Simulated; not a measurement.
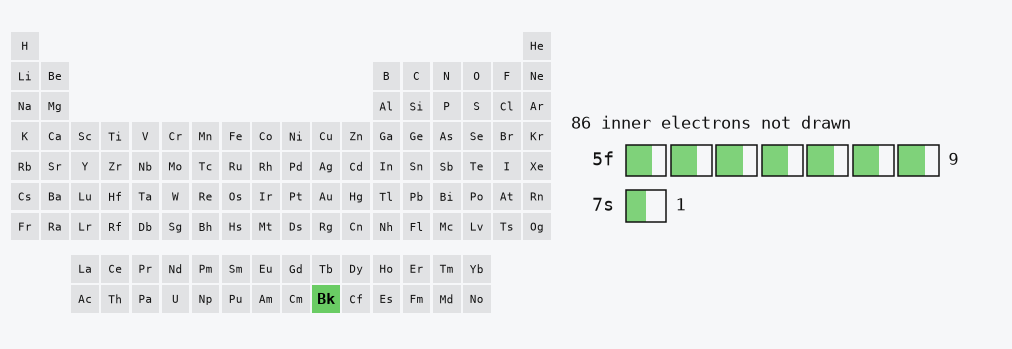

Figure 1. Left, the place of berkelium in the periodic table; right, the outer shells as the input fills them: a box for each of the 2l + 1 orbitals, shaded by the share of the shell that is filled, with the electron count at the right.

Atomic calculation for Bk⁺

System: Bk⁺ (Z = 97, 96 electrons) in the configuration [Rn] 5f9 7s1.
Method: scalar-relativistic Kohn-Sham, r2SCAN, spin-unpolarised, spherical densities, finite nucleus (the in-house radial solver).

### Outcome

```tsv
quantity	value
outcome	converged
total energy	−32051.6491 hartree
kinetic energy	38549.0495 hartree
electron–nucleus energy	−81900.6792 hartree
Hartree energy	11819.8752 hartree
exchange–correlation energy	−519.894680 hartree
radius at density 0.001 e/bohr³	4.48 bohr
SCF iterations	13
hardware	1 thread of Arm Neoverse V1, 23 GiB of memory available, shared host
```

### What is odd here

A numerical setting was moved from its usual value: mesh step h = 0.03. The program ran to the end. Its total energy differs from that of the same run with the usual input (−32051.64968 hartree) by +0.00059 hartree, a small shift.

### Input
```
Z 97
configuration [Rn] 5f9 7s1
relativity scalar-relativistic
functional r2scan,r2scan
spin unpolarised
nucleus finite rms 5.8153 fm
c 137.035999084
mesh_step 0.03
max_iterations 92
```

Energies in input and log are in hartree, lengths in bohr (the nuclear radius in fm).

The run was one of a batch that the task file lists, launched with:
```bash
python <driver script> task.json out
```

### The program's output
```
1s      1   2.0000       -4858.57139398
2s      1   2.0000        -928.95609734
2p      1   6.0000        -756.84173114
3s      1   2.0000        -239.25298833
3p      1   6.0000        -191.91748644
3d      1  10.0000        -153.98879995
4s      1   2.0000         -63.30033057
4p      1   6.0000         -47.82405512
4d      1  10.0000         -33.31049866
4f      1  14.0000         -18.37928622
5s      1   2.0000         -14.56567766
5p      1   6.0000          -9.68324856
5d      1  10.0000          -4.79019869
5f      1   9.0000          -0.36901653
6s      1   2.0000          -2.28429019
6p      1   6.0000          -1.14471174
7s      1   1.0000          -0.33193597
Etot -32051.6490917642
Ekin 38549.049534218764
Encl -81900.67915714641
Eh 11819.875210687243
Exc -519.8946795237944
err 4.625769966869229e-07
it 13
```

Run times: of two timed runs behind this, the shorter took 0.06 s of wall time and the longer 0.19 s, on one thread of Arm Neoverse V1. The machines were shared with other jobs.
